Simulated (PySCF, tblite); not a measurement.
**C₅H₆F₂Ge: geometry, infrared bands and NMR shifts**

What infrared bands and NMR shifts should C₅H₆F₂Ge (`FC(F)C1=[CH][GeH2][CH]=C1`) show?

Programs: tblite 0.8.0 and PySCF 2.14.0, with density-fitted response routines of our own. Each step states its level of theory. These are calculated values for one molecule in the gas phase, unless marked as measured. Atoms are numbered from 0 throughout.

### 1 The starting structure

14 atoms, charge 0, multiplicity 1; geometry from: force field or distance geometry start.

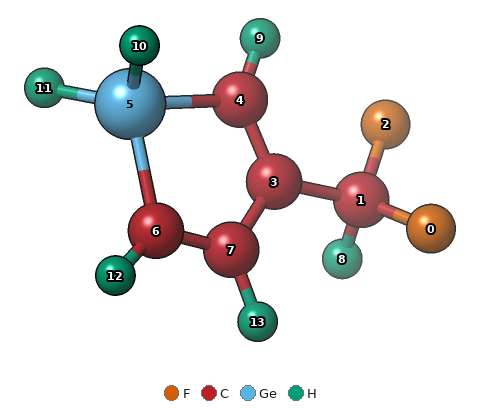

The starting geometry (fluorine orange, carbon red, germanium blue, hydrogen teal), atoms numbered.

### 2 Optimising the geometry with GFN2-xTB

Job settings and geometry (Å):

```
{"job": {"kind": "relax", "xc": "GFN2-xTB", "basis": "xTB"}, "charge": 0, "multiplicity": 1}
F      2.661400    -0.784800     0.933800
C      2.125400    -0.002100    -0.079400
F      2.591600     1.265800    -0.010900
C      0.597600     0.008100    -0.035500
C     -0.022200     1.145200     0.148300
Ge    -1.932700     0.744900     0.137400
C     -1.465200    -1.108200    -0.120600
C     -0.150800    -1.170900    -0.156800
H      2.344100    -0.521300    -1.046500
H      0.324500     2.145600     0.267400
H     -2.571400     1.023100     1.497000
H     -2.651900     1.364600    -1.051900
H     -2.175800    -1.925000    -0.194900
H      0.324600    -2.185500    -0.309600
```

Command:

```bash
$ OMP_NUM_THREADS=1 python probes_run.py task.json out
```

The driver reads the jobs from task.json and runs them one after another.

The program printed:

```text
step      E/eV     max force
  0    -682.06452    3.723
  1    -682.32133    1.436
  2    -682.38674    0.812
  3    -682.44423    0.468
  4    -682.46962    0.314
  5    -682.48037    0.284
  6    -682.49326    0.316
  7    -682.50367    0.319
  8    -682.51040    0.216
  9    -682.51360    0.170
 10    -682.51587    0.137
 11    -682.51855    0.157
 12    -682.52144    0.152
 13    -682.52292    0.102
 14    -682.52349    0.045
 15    -682.52381    0.044
 16    -682.52410    0.051
 17    -682.52437    0.049
 18    -682.52463    0.045
 19    -682.52493    0.046
 20    -682.52527    0.047
 21    -682.52557    0.040
 22    -682.52576    0.033
 23    -682.52586    0.028
 24    -682.52595    0.027
 25    -682.52602    0.023
 26    -682.52607    0.023
 27    -682.52612    0.020
 28    -682.52616    0.021
 29    -682.52619    0.021
 30    -682.52622    0.013
 31    -682.52623    0.012
 32    -682.52624    0.008
```

Along the way:

| step | energy from step 0 (eV) | largest force (eV/Å) |
| --- | --- | --- |
| 0 | 0.0000 | 3.7235 |
| 1 | -0.2568 | 1.4358 |
| 2 | -0.3222 | 0.8119 |
| 3 | -0.3797 | 0.4679 |
| 4 | -0.4051 | 0.3138 |
| 5 | -0.4158 | 0.2844 |
| 6 | -0.4287 | 0.3163 |
| 7 | -0.4392 | 0.3190 |
| 8 | -0.4459 | 0.2158 |
| 9 | -0.4491 | 0.1705 |
| 10 | -0.4513 | 0.1371 |
| 11 | -0.4540 | 0.1567 |
| 12 | -0.4569 | 0.1523 |
| 13 | -0.4584 | 0.1024 |
| 14 | -0.4590 | 0.0451 |
| 15 | -0.4593 | 0.0442 |
| 16 | -0.4596 | 0.0512 |
| 17 | -0.4598 | 0.0492 |
| 18 | -0.4601 | 0.0446 |
| 19 | -0.4604 | 0.0462 |
| 20 | -0.4607 | 0.0471 |
| 21 | -0.4611 | 0.0398 |
| 22 | -0.4612 | 0.0327 |
| 23 | -0.4613 | 0.0276 |
| 24 | -0.4614 | 0.0265 |
| 25 | -0.4615 | 0.0234 |
| 26 | -0.4615 | 0.0227 |
| 27 | -0.4616 | 0.0199 |
| 28 | -0.4616 | 0.0213 |
| 29 | -0.4617 | 0.0207 |
| 30 | -0.4617 | 0.0130 |
| 31 | -0.4617 | 0.0117 |
| 32 | -0.4617 | 0.0081 |

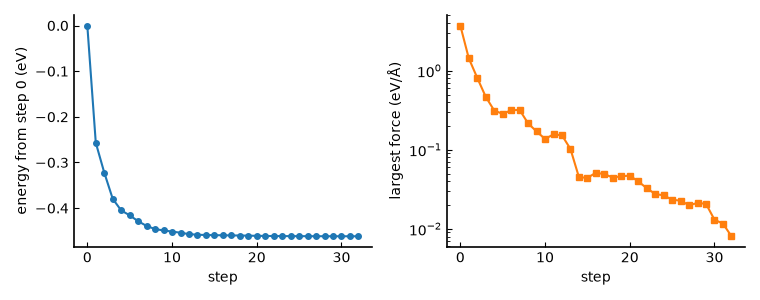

Energy and largest force along the relaxation.

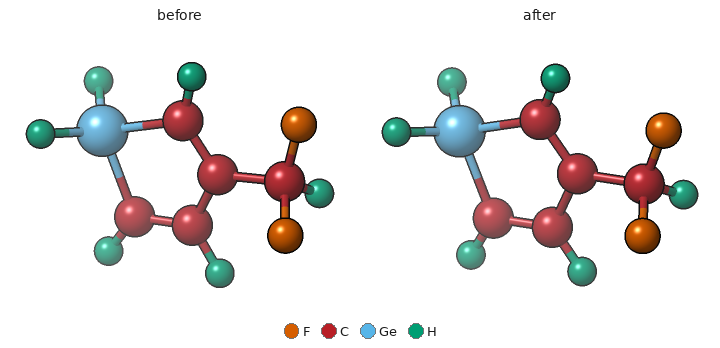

The geometry before (left) and after (right).

Distances of close pairs at the start and the end, largest changes first:

| bond | before (Å) | after (Å) | change (Å) |
| --- | --- | --- | --- |
| C3–C7 | 1.402 | 1.464 | +0.062 |
| C7–H13 | 1.131 | 1.081 | -0.050 |
| Ge5–H10 | 1.528 | 1.497 | -0.030 |
| C3–C4 | 1.308 | 1.338 | +0.030 |
| C1–C3 | 1.528 | 1.502 | -0.027 |
| F0–C1 | 1.388 | 1.362 | -0.026 |
| Ge5–C6 | 1.928 | 1.952 | +0.023 |
| Ge5–H11 | 1.522 | 1.499 | -0.023 |

The end geometry stands in the next job.

### 3 Infrared spectrum with GFN2-xTB

Job settings and geometry (Å):

```
{"job": {"kind": "ir", "xc": "GFN2-xTB", "basis": "xTB"}, "charge": 0, "multiplicity": 1}
F      2.597352    -0.781237     0.919913
C      2.100795    -0.041797    -0.109827
F      2.694673     1.171732    -0.022585
C      0.603757     0.051158    -0.033062
C     -0.077819     1.187531     0.150275
Ge    -1.980224     0.756488     0.156306
C     -1.484077    -1.112479    -0.108087
C     -0.152319    -1.195007    -0.168800
H      2.446666    -0.516036    -1.045355
H      0.414078     2.137939     0.261585
H     -2.689460     1.056947     1.440180
H     -2.751130     1.379735    -0.967660
H     -2.117913    -1.977749    -0.194005
H      0.394941    -2.117699    -0.301046
```

The program printed:

```text
mode    cm-1     km/mol
  1      31.4      0.91
  2     108.7      1.41
  3     164.7      2.08
  4     218.3      3.49
  5     272.0      9.08
  6     364.2      1.60
  7     415.0      6.19
  8     434.6     45.48
  9     482.8      4.30
 10     509.9     12.15
 11     569.8     50.03
 12     576.7     24.33
 13     630.9     30.12
 14     693.2      8.05
 15     740.1     90.38
 16     783.0     22.00
 17     796.4     44.41
 18     816.4    192.80
 19     905.0     10.74
 20     908.1      1.91
 21    1014.5    144.16
 22    1035.4     91.62
 23    1105.3      6.53
 24    1113.9     53.32
 25    1195.0     10.25
 26    1256.5     26.16
 27    1272.4     21.74
 28    1316.0     14.22
 29    1562.9      0.44
 30    1628.1      1.68
 31    1987.3    231.39
 32    2042.7    429.98
 33    2852.0     33.94
 34    3064.1     30.97
 35    3102.1     18.91
 36    3108.6     15.14
```

The strongest bands and the atoms that carry them (share of the mass-weighted mode):

| cm⁻¹ | km/mol | atoms |
| --- | --- | --- |
| 570 | 50.0 | H10 72 % |
| 740 | 90.4 | C4 22 %, H12 18 %, H9 15 %, C1 13 % |
| 816 | 192.8 | H10 47 %, H11 47 % |
| 1014 | 144.2 | C1 56 %, F0 27 % |
| 1035 | 91.6 | C1 36 %, F2 23 %, C3 15 %, H9 11 % |
| 1114 | 53.3 | C1 22 %, H12 18 %, H9 16 %, H8 12 % |
| 1987 | 231.4 | H11 58 %, H10 41 % |
| 2043 | 430.0 | H10 58 %, H11 40 % |

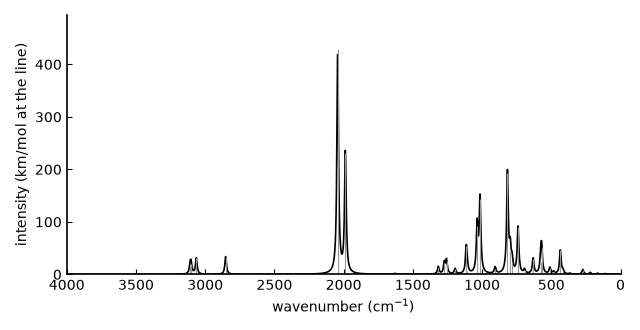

The infrared spectrum from these modes, unscaled. Lines are broadened to a width of 14 cm⁻¹ (Lorentzian).

### 4 Nuclear shieldings: PBE0/pcSseg-1

Settings changed since step 3:

```diff
@@ -1,2 +1,2 @@
-{"job": {"kind": "ir", "xc": "GFN2-xTB", "basis": "xTB"}, "charge": 0, "multiplicity": 1}
+{"job": {"kind": "nmr", "xc": "PBE0", "basis": "pcSseg-1"}, "charge": 0, "multiplicity": 1}
 F      2.597352    -0.781237     0.919913
```

With the program's defaults for keys left out, this is: GIAO PBE0/pcSseg-1 NMR shielding, non-relativistic, gas phase.

The program printed:

```text
coarse grid: 58752 points
cycle   1  E = -2469.7071825528  dE =  5.549e-01  |g| = 1.103e+00  |ddm| = 3.692e+00
cycle   2  E = -2469.6054265847  dE =  1.018e-01  |g| = 1.329e+00  |ddm| = 1.355e+00
cycle   3  E = -2469.8364550846  dE = -2.310e-01  |g| = 1.586e-01  |ddm| = 8.793e-01
cycle   4  E = -2469.8396059386  dE = -3.151e-03  |g| = 8.615e-02  |ddm| = 1.715e-01
cycle   5  E = -2469.8410614902  dE = -1.456e-03  |g| = 1.779e-02  |ddm| = 8.463e-02
cycle   6  E = -2469.8411310862  dE = -6.960e-05  |g| = 4.134e-03  |ddm| = 1.723e-02
cycle   7  E = -2469.8411340349  dE = -2.949e-06  |g| = 6.861e-04  |ddm| = 3.511e-03
final grid: 124520 points
cycle   8  E = -2469.8411535067  dE =  5.583e-08  |g| = 9.352e-04  |ddm| = 2.119e-03
cycle   9  E = -2469.8411533101  dE =  1.966e-07  |g| = 1.342e-03  |ddm| = 2.010e-03
cycle  10  E = -2469.8411537039  dE = -3.938e-07  |g| = 1.371e-04  |ddm| = 1.198e-03
cycle  11  E = -2469.8411537085  dE = -4.628e-09  |g| = 2.267e-05  |ddm| = 1.285e-04
cycle  12  E = -2469.8411537087  dE = -1.141e-10  |g| = 5.884e-06  |ddm| = 2.247e-05
converged SCF energy = -2469.8411537087

GIAO shielding tensors (ppm)
atom      isotropic    diamagn.    paramagn.     s11        s22        s33       span
  0 F      303.726     471.756    -168.030    200.127    339.546    371.506    171.379
  1 C       67.685     234.887    -167.202     49.270     66.215     87.570     38.300
  2 F      321.537     470.992    -149.455    220.007    351.380    393.225    173.218
  3 C       26.684     264.798    -238.114    -83.375     44.053    119.375    202.750
  4 C       52.205     253.979    -201.774    -48.828     28.063    177.378    226.206
  5 Ge    1473.429    2754.218   -1280.789   1330.637   1481.058   1608.590    277.952
  6 C       47.949     258.870    -210.921    -57.630     33.776    167.702    225.331
  7 C       35.715     252.499    -216.785    -81.130     47.303    140.971    222.101
  8 H       25.121      27.080      -1.959     22.683     24.373     28.306      5.623
  9 H       24.808      32.107      -7.298     22.753     23.308     28.364      5.611
 10 H       27.002      28.271      -1.270     20.676     21.251     39.078     18.401
 11 H       27.020      28.281      -1.261     20.692     21.280     39.089     18.398
 12 H       25.045      30.876      -5.831     23.853     24.809     26.474      2.621
 13 H       24.499      31.416      -6.917     22.491     22.853     28.154      5.663
```

It took 31 s on 1 thread of Arm Neoverse V2, shared host; peak memory 0.98 GiB.

The references, computed at this level on geometries of the same kind, shield at (ppm): 1H TMS 31.72, 13C TMS 186.9, 19F CFCl3 170.9, 73Ge GeMe4 1331. Their shielding less the atom's gives the shift. The references are single molecules in the gas phase, so shifts against H2O, NH3, PH3, H3PO4 or CFCl3 are not on the usual liquid scales and can be off by tens of ppm. Atoms listed in one row are averaged.

| atoms | environment | σ (ppm) | δ (ppm) |
| --- | --- | --- | --- |
| C3 | fully substituted alkene carbon | 26.7 | 160.2 |
| C7 | alkene CH | 35.7 | 151.2 |
| C6 | alkene CH | 47.9 | 139.0 |
| C4 | alkene CH | 52.2 | 134.7 |
| C1 | allylic sp3 CH bonded to 2 F | 67.7 | 119.2 |
| H13 | hydrogen on an alkene CH | 24.50 | 7.22 |
| H9 | hydrogen on an alkene CH | 24.81 | 6.91 |
| H12 | hydrogen on an alkene CH | 25.05 | 6.67 |
| H8 | hydrogen on an allylic sp3 CH bonded to 2 F | 25.12 | 6.60 |
| H10, H11 | hydrogen on a germanium bonded to 2 C, in a 5-membered ring | 27.01 | 4.71 |
| F0, F2 | fluorine of a CF2 group | 312.6 | -141.7 |
| Ge5 | germanium bonded to 2 C, 2 H, in a 5-membered ring | 1473 | -142 |

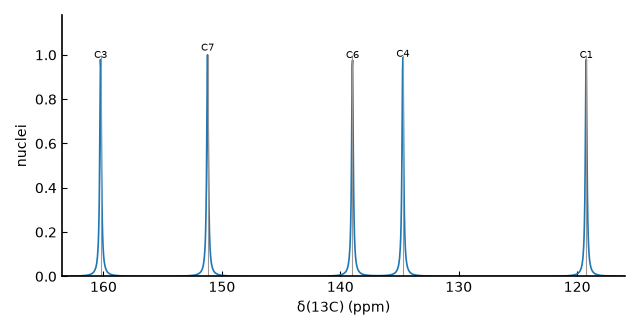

13C lines at the computed shifts, without couplings. Lines are broadened to a width of 0.16 ppm (Lorentzian).

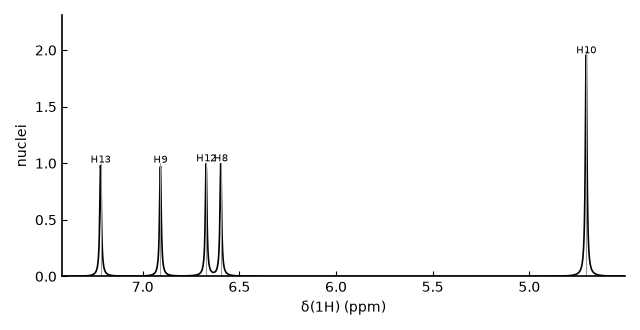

1H lines at the computed shifts, without couplings. Lines are broadened to a width of 0.01 ppm (Lorentzian).

The run also stored atomic charges by several schemes (e):

| atoms | Mulliken | IAO | Hirshfeld | ESP fit |
| --- | --- | --- | --- | --- |
| F0, F2 | -0.30 | -0.30 | -0.10 | -0.21 |
| C1 | 0.67 | 0.44 | 0.15 | 0.34 |
| C3 | -0.35 | -0.04 | -0.03 | 0.09 |
| C4 | -0.33 | -0.38 | -0.13 | -0.38 |
| Ge5 | 0.62 | 0.64 | 0.34 | 0.43 |
| C6 | -0.38 | -0.39 | -0.13 | -0.36 |
| C7 | 0.01 | -0.15 | -0.05 | -0.17 |

Hirshfeld charges:

F0 -0.11; C1 0.15; F2 -0.10; C3 -0.03; C4 -0.13; Ge5 0.34; C6 -0.13; C7 -0.05; H8 0.05; H9 0.04; H10 -0.06; H11 -0.06; H12 0.05; H13 0.05

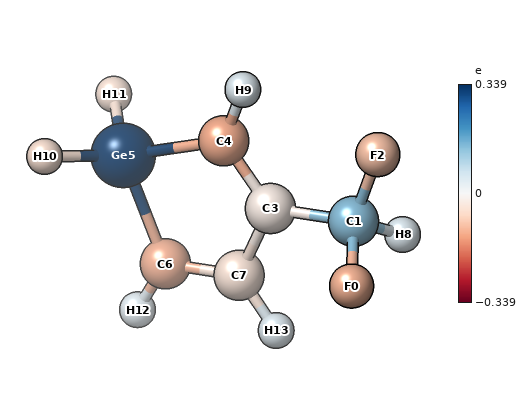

Hirshfeld charges, as colours on the atoms.

Mayer bond orders: F0–C1 0.96, C1–F2 0.96, C1–C3 0.98, C3–C4 1.75, C4–Ge5 0.88, Ge5–C6 0.89, C6–C7 1.78, C7–C3 1.03.

Ring of atoms C3, C4, Ge5, C6, C7: NICS(0) 0.0, NICS(1) -2.4, NICS(1)zz 0.4 ppm (means of both faces).

Orbitals, density, ELF and potential are computed afterwards from the orbital file.

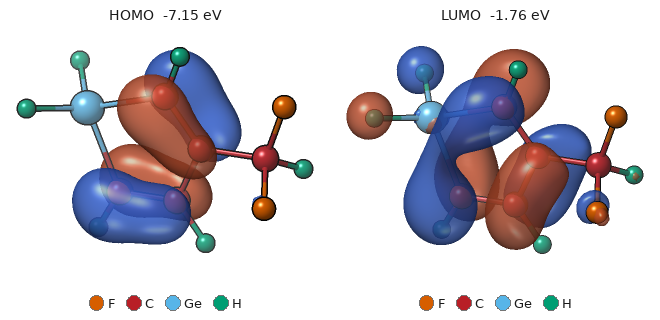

PBE0/pcSseg-1 orbitals near the gap, drawn at the value that encloses 70 % of each; the two colours are the two signs.

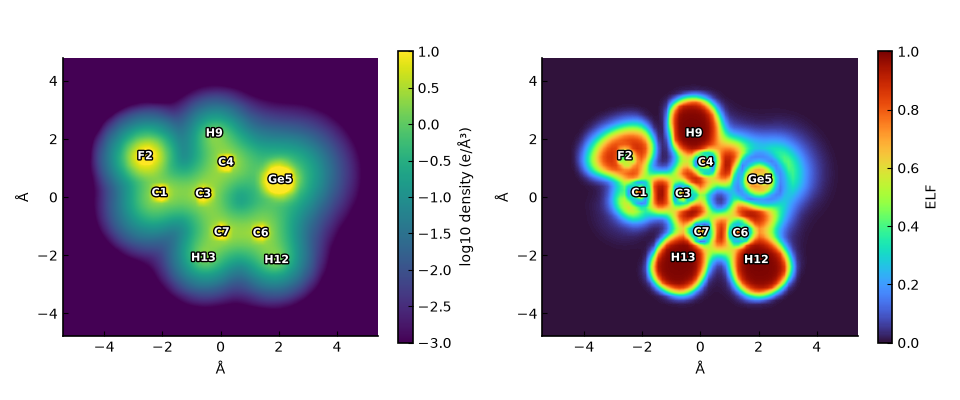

Density (left) and ELF (right) in a plane through or near 10 of the atoms.

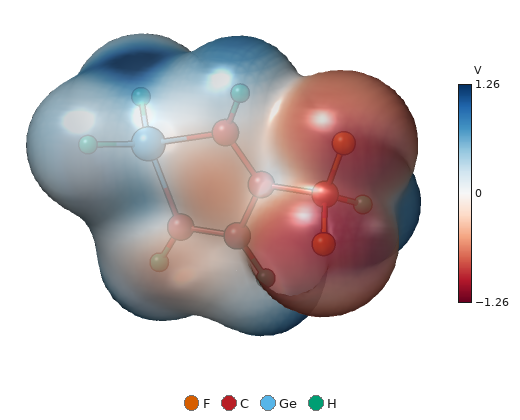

The potential that a unit positive charge feels on the 0.002 e/bohr³ surface, from -0.93 V near F0 to 1.26 V near Ge5.

### 5 What came out

| quantity | value |
| --- | --- |
| strongest single infrared mode (GFN2-xTB) | 2043 cm⁻¹, 430 km/mol |
| zero-point energy (GFN2-xTB) | 55.9 kcal/mol |
| 13C shifts against TMS (PBE0/pcSseg-1) | 160.2, 151.2, 139.0, 134.7, 119.2 ppm |
| 1H shifts against TMS (PBE0/pcSseg-1, means over atoms taken as alike) | 7.22, 6.91, 6.67, 6.60, 4.71 ppm |
| 19F shifts against CFCl3 (PBE0/pcSseg-1, means over atoms taken as alike) | -141.7 ppm |
| 73Ge shifts against GeMe4 (PBE0/pcSseg-1) | -142 ppm |
| surface potential, least and greatest | -0.93 V and 1.26 V |

Relaxing lowered the energy by 0.462 eV in 32 steps; the close pair that moved most is C3–C7, from 1.402 to 1.464 Å. No mode is imaginary among the 36: a minimum at this level. The strongest single mode, at 2043 cm⁻¹, moves mainly H10 and H11. Unscaled tight-binding wavenumbers are off by several per cent, some by more. Its intensities can rank the bands wrongly. At PBE0/pcSseg-1: The largest span, 278 ppm, is at Ge5, where the paramagnetic term is -1281 ppm. At PBE0/pcSseg-1, counted by nearest atom on the grid, the HOMO lies on C4, C6 about 28 % each; C3, C7 about 15 % each, the LUMO on C4, C6 about 21 % each; C3, C7 about 14 % each. Spin-orbit coupling is left out, which matters for shieldings and couplings at and beside the heavy atoms.
